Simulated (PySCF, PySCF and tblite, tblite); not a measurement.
# C₄H₁₀GeO₂: conformers and averaged spectra

Which conformers does C₄H₁₀GeO₂ (`COC(=O)C[CH2][GeH3]`) populate, and what do their averaged NMR parameters look like?

Programs: PySCF 2.14.0 with density-fitted response routines of our own, and tblite 0.8.0. All values are computed, except where a source is named. Atoms count from 0 throughout.

### 1 The starting structure

17 atoms, charge 0, multiplicity 1; geometry from: UFF geometry.

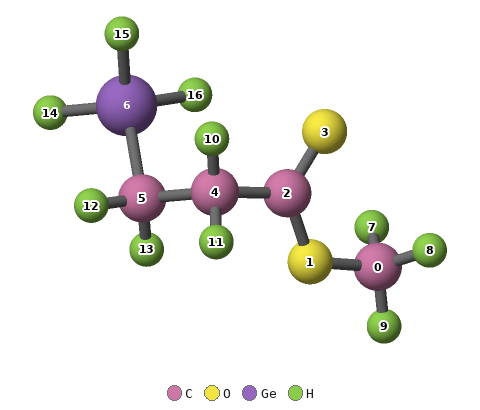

The starting geometry (carbon pink, oxygen yellow, germanium purple, hydrogen green), atoms numbered.

### 2 GFN2-xTB relaxation, conformer 1

The job: settings as JSON, then the geometry in Å.

```
{"job": {"xc": "GFN2-xTB", "basis": "xTB", "kind": "relax"}, "charge": 0, "multiplicity": 1}
C      2.818500     0.719100    -0.467200
O      1.753200    -0.220300    -0.334300
C      0.786400    -0.120500     0.668700
O      0.792600     0.849100     1.477000
C     -0.318000    -1.139200     0.740600
C     -1.319700    -0.969100    -0.416700
Ge    -2.360100     0.674000    -0.228800
H      2.395400     1.734100    -0.665700
H      3.427700     0.747800     0.460700
H      3.452600     0.422600    -1.312200
H     -0.850200    -1.073600     1.706700
H      0.136400    -2.151000     0.668000
H     -2.023900    -1.825600    -0.401400
H     -0.781400    -0.957500    -1.393700
H     -3.407800     0.756600    -1.366000
H     -3.090800     0.663000     1.155800
H     -1.418000     1.902800    -0.301400
```

The run is started by

```sh
$ OMP_NUM_THREADS=1 python ens_run.py task.json out
```

The driver reads the study from task.json and runs its stages one after another.

The log of the run:

```text
step      E/eV     max force
  0    -644.86692    4.139
  1    -645.01958    4.576
  2    -645.16367    0.672
  3    -645.20942    0.549
  4    -645.27916    0.502
  5    -645.29149    0.361
  6    -645.32052    0.399
  7    -645.33050    0.354
  8    -645.34396    0.274
  9    -645.34772    0.142
 10    -645.35194    0.174
 11    -645.35636    0.187
 12    -645.36119    0.233
 13    -645.36433    0.171
 14    -645.36634    0.118
 15    -645.36800    0.106
 16    -645.37003    0.138
 17    -645.37238    0.154
 18    -645.37462    0.109
 19    -645.37663    0.108
 20    -645.37896    0.120
 21    -645.38237    0.156
 22    -645.38724    0.206
 23    -645.39335    0.284
 24    -645.39998    0.278
 25    -645.40592    0.258
 26    -645.41073    0.164
 27    -645.41381    0.439
 28    -645.41785    0.394
 29    -645.42203    0.196
 30    -645.42828    0.135
 31    -645.43120    0.141
 32    -645.43604    0.171
 33    -645.43948    0.169
 34    -645.44296    0.114
 35    -645.44616    0.114
 36    -645.44813    0.136
 37    -645.44973    0.150
 38    -645.45153    0.146
 39    -645.45329    0.083
 40    -645.45459    0.074
 41    -645.45561    0.079
 42    -645.45677    0.090
 43    -645.45839    0.143
 44    -645.46025    0.101
 45    -645.46181    0.101
 46    -645.46312    0.101
 47    -645.46499    0.096
 48    -645.46753    0.122
 49    -645.47053    0.124
 50    -645.47341    0.172
 51    -645.47671    0.195
 52    -645.48156    0.190
 53    -645.48895    0.236
 54    -645.49696    0.274
 55    -645.50397    0.229
 56    -645.50863    0.224
 57    -645.51194    0.217
 58    -645.51538    0.129
 59    -645.52013    0.122
 60    -645.52266    0.157
 61    -645.52422    0.089
 62    -645.52543    0.096
 63    -645.52680    0.107
 64    -645.52896    0.145
 65    -645.53123    0.105
 66    -645.53290    0.094
 67    -645.53382    0.072
 68    -645.53455    0.076
 69    -645.53545    0.087
 70    -645.53641    0.071
 71    -645.53712    0.062
 72    -645.53776    0.061
 73    -645.53853    0.065
 74    -645.53939    0.075
 75    -645.54006    0.062
 76    -645.54049    0.062
 77    -645.54085    0.062
 78    -645.54145    0.064
 79    -645.54270    0.121
 80    -645.54487    0.177
 81    -645.54774    0.202
 82    -645.55081    0.185
 83    -645.55193    0.215
 84    -645.55432    0.116
 85    -645.55517    0.075
 86    -645.55615    0.074
 87    -645.55696    0.138
 88    -645.55767    0.069
 89    -645.55814    0.047
 90    -645.55845    0.038
 91    -645.55845    0.038
 92    -645.55855    0.033
 93    -645.55892    0.044
 94    -645.55906    0.044
 95    -645.55925    0.037
 96    -645.55936    0.049
 97    -645.55950    0.043
 98    -645.55970    0.057
 99    -645.55994    0.041
100    -645.56007    0.027
101    -645.56017    0.025
102    -645.56028    0.042
103    -645.56043    0.048
104    -645.56058    0.037
105    -645.56071    0.028
106    -645.56081    0.031
107    -645.56093    0.031
108    -645.56105    0.035
109    -645.56119    0.041
110    -645.56132    0.029
111    -645.56145    0.028
112    -645.56159    0.025
113    -645.56173    0.045
114    -645.56189    0.048
115    -645.56205    0.044
116    -645.56218    0.040
117    -645.56228    0.025
118    -645.56238    0.033
119    -645.56249    0.033
120    -645.56263    0.040
121    -645.56277    0.034
122    -645.56288    0.028
123    -645.56298    0.026
124    -645.56308    0.032
125    -645.56317    0.029
126    -645.56325    0.020
127    -645.56331    0.020
128    -645.56338    0.030
129    -645.56346    0.036
130    -645.56355    0.026
131    -645.56361    0.023
132    -645.56367    0.019
133    -645.56373    0.031
134    -645.56379    0.028
135    -645.56384    0.016
136    -645.56388    0.015
137    -645.56392    0.019
138    -645.56396    0.023
139    -645.56399    0.015
140    -645.56400    0.011
141    -645.56401    0.010
142    -645.56402    0.013
143    -645.56404    0.014
144    -645.56405    0.009
145    -645.56406    0.007
146    -645.56407    0.010
147    -645.56409    0.017
148    -645.56411    0.021
149    -645.56415    0.019
150    -645.56417    0.013
151    -645.56419    0.011
152    -645.56420    0.014
153    -645.56423    0.019
154    -645.56426    0.020
155    -645.56430    0.018
156    -645.56434    0.019
157    -645.56438    0.016
158    -645.56442    0.021
159    -645.56449    0.032
160    -645.56458    0.038
161    -645.56468    0.032
162    -645.56476    0.028
163    -645.56482    0.020
164    -645.56489    0.025
165    -645.56498    0.035
166    -645.56509    0.035
167    -645.56521    0.036
168    -645.56528    0.021
169    -645.56534    0.018
170    -645.56538    0.016
171    -645.56545    0.026
172    -645.56549    0.025
173    -645.56554    0.014
174    -645.56555    0.008
175    -645.56556    0.008
176    -645.56557    0.008
177    -645.56558    0.010
178    -645.56560    0.008
179    -645.56561    0.009
180    -645.56562    0.009
181    -645.56564    0.012
182    -645.56566    0.013
183    -645.56568    0.011
184    -645.56569    0.007
185    -645.56570    0.008
186    -645.56571    0.011
187    -645.56573    0.009
188    -645.56574    0.009
189    -645.56574    0.006
190    -645.56575    0.005
191    -645.56575    0.006
192    -645.56576    0.006
193    -645.56577    0.006
194    -645.56577    0.007
195    -645.56578    0.009
196    -645.56580    0.009
197    -645.56581    0.009
198    -645.56582    0.009
199    -645.56584    0.009
200    -645.56586    0.013
201    -645.56590    0.017
202    -645.56595    0.021
203    -645.56604    0.027
204    -645.56618    0.037
205    -645.56616    0.064
206    -645.56553    0.165
207    -645.56655    0.031
208    -645.56672    0.029
209    -645.56701    0.043
210    -645.56682    0.124
211    -645.56734    0.030
212    -645.56749    0.028
213    -645.56789    0.091
214    -645.56822    0.033
215    -645.56839    0.031
216    -645.56860    0.043
217    -645.56867    0.023
218    -645.56873    0.017
219    -645.56883    0.016
220    -645.56891    0.027
221    -645.56902    0.043
222    -645.56917    0.052
223    -645.56937    0.049
224    -645.56953    0.042
225    -645.56968    0.031
226    -645.56974    0.071
227    -645.57001    0.036
228    -645.57019    0.024
229    -645.57024    0.084
230    -645.57044    0.026
231    -645.57054    0.024
232    -645.57034    0.160
233    -645.57104    0.020
234    -645.57120    0.019
235    -645.57091    0.131
236    -645.57143    0.016
237    -645.57151    0.019
238    -645.57159    0.066
239    -645.57169    0.026
240    -645.57175    0.020
241    -645.57191    0.022
242    -645.57198    0.019
243    -645.57208    0.024
244    -645.57213    0.027
245    -645.57215    0.027
246    -645.57220    0.016
247    -645.57223    0.015
248    -645.57227    0.015
249    -645.57230    0.014
250    -645.57233    0.011
251    -645.57235    0.009
252    -645.57237    0.007
253    -645.57237    0.012
254    -645.57238    0.006
255    -645.57238    0.004
256    -645.57239    0.006
257    -645.57239    0.006
258    -645.57240    0.004
```

Gain 0.705 eV; displacement 0.87 Å root mean square.

**GFN2-xTB relaxation, conformer 2**

The job: settings as JSON, then the geometry in Å.

```
{"job": {"xc": "GFN2-xTB", "basis": "xTB", "kind": "relax"}, "charge": 0, "multiplicity": 1}
C     -2.122400     0.982900    -0.646400
O     -0.934100     0.438400    -0.092100
C     -1.026400    -0.737700     0.542500
O     -2.055600    -1.344900     0.668000
C      0.309500    -1.158000     1.095400
C      1.443000    -0.979800     0.091900
Ge     1.711300     0.891000    -0.498900
H     -2.253800     0.607400    -1.691900
H     -2.996300     0.673400    -0.022100
H     -1.989700     2.088500    -0.643100
H      0.225000    -2.196700     1.422400
H      0.499400    -0.536600     1.975500
H      1.263500    -1.614500    -0.777200
H      2.367400    -1.334600     0.551100
H      1.364200     1.872800     0.570100
H      3.177000     1.081600    -0.789800
H      0.998800     1.255200    -1.757500
```

The log of the run:

```text
step      E/eV     max force
  0    -645.50363    0.820
  1    -645.52691    0.443
  2    -645.53595    0.234
  3    -645.53673    0.131
  4    -645.53740    0.052
  5    -645.53746    0.046
  6    -645.53750    0.014
  7    -645.53751    0.010
  8    -645.53752    0.007
  9    -645.53753    0.007
 10    -645.53753    0.006
 11    -645.53754    0.006
 12    -645.53754    0.008
 13    -645.53755    0.008
 14    -645.53756    0.008
 15    -645.53757    0.010
 16    -645.53758    0.015
 17    -645.53760    0.015
 18    -645.53762    0.013
 19    -645.53765    0.016
 20    -645.53769    0.016
 21    -645.53773    0.016
 22    -645.53776    0.015
 23    -645.53779    0.014
 24    -645.53781    0.014
 25    -645.53785    0.016
 26    -645.53789    0.019
 27    -645.53794    0.021
 28    -645.53799    0.019
 29    -645.53807    0.025
 30    -645.53818    0.032
 31    -645.53836    0.042
 32    -645.53860    0.046
 33    -645.53882    0.056
 34    -645.53810    0.120
 35    -645.53917    0.039
 36    -645.53930    0.023
 37    -645.53953    0.021
 38    -645.53983    0.078
 39    -645.54005    0.033
 40    -645.54022    0.028
 41    -645.54035    0.067
 42    -645.54049    0.018
 43    -645.54058    0.017
 44    -645.54082    0.053
 45    -645.54092    0.022
 46    -645.54098    0.022
 47    -645.54107    0.070
 48    -645.54123    0.021
 49    -645.54131    0.018
 50    -645.54144    0.021
 51    -645.54149    0.022
 52    -645.54162    0.020
 53    -645.54173    0.028
 54    -645.54182    0.022
 55    -645.54184    0.054
 56    -645.54199    0.023
 57    -645.54210    0.015
 58    -645.54222    0.015
 59    -645.54227    0.015
 60    -645.54230    0.012
 61    -645.54234    0.015
 62    -645.54238    0.017
 63    -645.54242    0.018
 64    -645.54245    0.020
 65    -645.54248    0.013
 66    -645.54250    0.009
 67    -645.54251    0.009
 68    -645.54253    0.013
 69    -645.54254    0.012
 70    -645.54255    0.010
 71    -645.54256    0.008
 72    -645.54257    0.010
 73    -645.54258    0.015
 74    -645.54260    0.012
 75    -645.54261    0.009
 76    -645.54262    0.008
 77    -645.54264    0.008
 78    -645.54265    0.014
 79    -645.54268    0.017
 80    -645.54271    0.015
 81    -645.54274    0.009
 82    -645.54276    0.008
 83    -645.54277    0.009
 84    -645.54278    0.009
 85    -645.54280    0.009
 86    -645.54282    0.009
 87    -645.54283    0.010
 88    -645.54284    0.010
 89    -645.54286    0.011
 90    -645.54288    0.011
 91    -645.54290    0.009
 92    -645.54291    0.011
 93    -645.54293    0.011
 94    -645.54295    0.012
 95    -645.54299    0.015
 96    -645.54303    0.015
 97    -645.54308    0.012
 98    -645.54311    0.011
 99    -645.54314    0.010
100    -645.54316    0.010
101    -645.54317    0.013
102    -645.54319    0.012
103    -645.54320    0.011
104    -645.54321    0.010
105    -645.54323    0.012
106    -645.54325    0.014
107    -645.54328    0.013
108    -645.54330    0.009
109    -645.54332    0.011
110    -645.54333    0.009
111    -645.54334    0.007
112    -645.54335    0.007
113    -645.54337    0.007
114    -645.54338    0.008
115    -645.54339    0.010
116    -645.54340    0.006
117    -645.54341    0.008
118    -645.54342    0.009
119    -645.54343    0.008
120    -645.54344    0.011
121    -645.54345    0.008
122    -645.54347    0.012
123    -645.54349    0.014
124    -645.54350    0.010
125    -645.54351    0.008
126    -645.54352    0.006
127    -645.54352    0.008
128    -645.54353    0.006
129    -645.54353    0.003
```

The energy fell by 0.040 eV, and the atoms moved 0.26 Å (root mean square).

### 3 Shieldings, conformer 1: B3LYP/pcSseg-1 in chloroform

The job: settings as JSON, then the geometry in Å.

```
{"job": {"xc": "B3LYP", "basis": "pcSseg-1", "solvent": "chloroform", "kind": "nmr", "pop": true}, "charge": 0, "multiplicity": 1}
C      2.937696     0.687180     0.049563
O      2.006846    -0.385727     0.143481
C      0.719141    -0.054048     0.104934
O      0.331676     1.081837    -0.017496
C     -0.189553    -1.241543     0.249348
C     -1.512680    -0.988922    -0.457109
Ge    -2.322084     0.770391    -0.006553
H      2.786327     1.237906    -0.880739
H      2.809805     1.373005     0.889173
H      3.925459     0.234614     0.071673
H     -0.362463    -1.368458     1.322359
H      0.321881    -2.133960    -0.116715
H     -2.214349    -1.781245    -0.193766
H     -1.364562    -1.043332    -1.536762
H     -3.819542     0.573076    -0.090371
H     -2.048907     1.171084     1.404009
H     -2.011690     1.880173    -0.944939
```

The log of the run:

```text
coarse grid: 63216 points
cycle   1  E = -2385.5118331102  dE =  2.294e-01  |g| = 1.282e+00  |ddm| = 3.672e+00
cycle   2  E = -2385.1522257837  dE =  3.596e-01  |g| = 1.871e+00  |ddm| = 1.751e+00
cycle   3  E = -2385.6813262630  dE = -5.291e-01  |g| = 4.072e-01  |ddm| = 1.314e+00
cycle   4  E = -2385.7077593557  dE = -2.643e-02  |g| = 1.165e-01  |ddm| = 2.830e-01
cycle   5  E = -2385.7096478476  dE = -1.888e-03  |g| = 4.172e-02  |ddm| = 8.091e-02
cycle   6  E = -2385.7099219818  dE = -2.741e-04  |g| = 8.102e-03  |ddm| = 2.491e-02
cycle   7  E = -2385.7099322089  dE = -1.023e-05  |g| = 1.827e-03  |ddm| = 7.065e-03
cycle   8  E = -2385.7099329360  dE = -7.271e-07  |g| = 5.460e-04  |ddm| = 1.818e-03
final grid: 134008 points
cycle   9  E = -2385.7099443506  dE = -9.391e-09  |g| = 8.704e-04  |ddm| = 2.525e-03
cycle  10  E = -2385.7099440150  dE =  3.356e-07  |g| = 1.588e-03  |ddm| = 1.605e-03
cycle  11  E = -2385.7099445026  dE = -4.875e-07  |g| = 2.080e-04  |ddm| = 1.034e-03
cycle  12  E = -2385.7099445111  dE = -8.545e-09  |g| = 1.506e-05  |ddm| = 1.469e-04
cycle  13  E = -2385.7099445111  dE = -4.184e-11  |g| = 6.519e-06  |ddm| = 1.647e-05
converged SCF energy = -2385.7099445111

GIAO shielding tensors (ppm)
atom      isotropic    diamagn.    paramagn.     s11        s22        s33       span
  0 C      126.477     243.009    -116.531     96.015    109.540    173.877     77.861
  1 O      134.213     401.073    -266.860    -48.423    220.607    230.455    278.878
  2 C       -6.568     255.283    -261.852    -95.389     13.475     62.209    157.598
  3 O      -82.599     407.713    -490.312   -347.743   -211.788    311.735    659.478
  4 C      147.352     250.553    -103.201    130.742    145.659    165.656     34.914
  5 C      171.040     249.101     -78.061    155.540    173.632    183.947     28.407
  6 Ge    1525.996    2753.011   -1227.014   1452.324   1475.986   1649.679    197.354
  7 H       27.732      29.276      -1.543     23.995     25.849     33.353      9.358
  8 H       27.833      28.949      -1.116     24.135     25.741     33.623      9.488
  9 H       27.847      27.251       0.596     24.010     26.214     33.317      9.308
 10 H       29.303      30.948      -1.645     25.369     28.130     34.410      9.041
 11 H       28.984      31.074      -2.090     23.701     28.556     34.695     10.994
 12 H       30.636      29.366       1.270     24.763     29.046     38.100     13.337
 13 H       30.629      30.951      -0.323     25.559     29.083     37.244     11.684
 14 H       28.382      28.845      -0.462     21.386     23.110     40.650     19.264
 15 H       28.266      30.024      -1.758     21.844     24.359     38.595     16.751
 16 H       27.841      29.971      -2.131     20.876     23.712     38.934     18.058
```

Run time: 31 s. Hardware: 1 thread of Arm Neoverse V1, shared host; peak memory 1.1 GiB.

In short: HOMO -7.75 eV, LUMO -0.09 eV; dipole 3.53 D.

### 4 Shieldings, conformer 2: B3LYP/pcSseg-1 in chloroform

The job: settings as JSON, then the geometry in Å.

```
{"job": {"xc": "B3LYP", "basis": "pcSseg-1", "solvent": "chloroform", "kind": "nmr", "pop": false}, "charge": 0, "multiplicity": 1}
C     -2.123770     0.968914    -0.648663
O     -0.924732     0.423170    -0.121863
C     -1.024329    -0.756219     0.505807
O     -2.062054    -1.350317     0.623817
C      0.307631    -1.200167     1.048831
C      1.455298    -0.963374     0.074247
Ge     1.707744     0.935004    -0.431127
H     -2.600402     0.252973    -1.321029
H     -2.815214     1.207653     0.161918
H     -1.837903     1.869546    -1.184889
H      0.224244    -2.254819     1.321262
H      0.480589    -0.625941     1.964011
H      1.298781    -1.560925    -0.825017
H      2.376448    -1.326681     0.533372
H      1.318523     1.866728     0.667740
H      3.176731     1.162801    -0.677240
H      1.023268     1.340141    -1.693208
```

The log of the run:

```text
coarse grid: 63216 points
cycle   1  E = -2385.5086075049  dE =  2.266e-01  |g| = 1.286e+00  |ddm| = 3.673e+00
cycle   2  E = -2385.1511643333  dE =  3.574e-01  |g| = 1.874e+00  |ddm| = 1.772e+00
cycle   3  E = -2385.6811988106  dE = -5.300e-01  |g| = 3.981e-01  |ddm| = 1.317e+00
cycle   4  E = -2385.7065539267  dE = -2.536e-02  |g| = 1.200e-01  |ddm| = 2.849e-01
cycle   5  E = -2385.7086127084  dE = -2.059e-03  |g| = 4.241e-02  |ddm| = 8.335e-02
cycle   6  E = -2385.7088943985  dE = -2.817e-04  |g| = 7.667e-03  |ddm| = 2.529e-02
cycle   7  E = -2385.7089033200  dE = -8.922e-06  |g| = 1.988e-03  |ddm| = 7.034e-03
final grid: 134008 points
cycle   8  E = -2385.7089058668  dE =  7.787e-07  |g| = 2.827e-03  |ddm| = 4.264e-03
cycle   9  E = -2385.7089033573  dE =  2.510e-06  |g| = 4.531e-03  |ddm| = 5.406e-03
cycle  10  E = -2385.7089075413  dE = -4.184e-06  |g| = 6.402e-04  |ddm| = 3.294e-03
cycle  11  E = -2385.7089076212  dE = -7.988e-08  |g| = 9.402e-05  |ddm| = 4.325e-04
cycle  12  E = -2385.7089076228  dE = -1.568e-09  |g| = 1.440e-05  |ddm| = 6.220e-05
cycle  13  E = -2385.7089076228  dE = -1.774e-11  |g| = 3.873e-06  |ddm| = 1.018e-05
converged SCF energy = -2385.7089076228

GIAO shielding tensors (ppm)
atom      isotropic    diamagn.    paramagn.     s11        s22        s33       span
  0 C      129.720     242.287    -112.567     96.974    117.737    174.448     77.474
  1 O      134.256     406.290    -272.034    -48.042    213.417    237.392    285.434
  2 C       -1.356     251.190    -252.546    -99.955     30.489     65.398    165.353
  3 O      -98.592     403.636    -502.228   -369.426   -216.622    290.272    659.698
  4 C      143.896     249.354    -105.458    124.879    145.955    160.852     35.973
  5 C      171.666     249.835     -78.170    157.858    173.724    183.415     25.556
  6 Ge    1521.750    2754.306   -1232.556   1442.970   1473.555   1648.725    205.755
  7 H       27.848      29.140      -1.292     24.204     25.324     34.016      9.812
  8 H       28.038      28.470      -0.432     24.069     25.406     34.638     10.569
  9 H       27.820      29.493      -1.673     23.377     27.156     32.927      9.550
 10 H       29.021      29.404      -0.383     23.780     28.151     35.131     11.352
 11 H       29.183      30.499      -1.316     26.026     27.760     33.763      7.737
 12 H       30.554      31.221      -0.667     25.949     28.826     36.887     10.938
 13 H       30.504      29.343       1.161     24.401     29.016     38.093     13.692
 14 H       28.293      30.613      -2.319     22.026     24.326     38.528     16.502
 15 H       28.377      29.442      -1.065     21.422     22.970     40.740     19.318
 16 H       28.177      30.931      -2.754     21.248     24.573     38.711     17.463
```

It took 30 s on 1 thread of Arm Neoverse V1, shared host; peak memory 1.1 GiB.

In short: HOMO -7.83 eV, LUMO -0.06 eV; dipole 1.08 D.

[end of part 1 of 2]
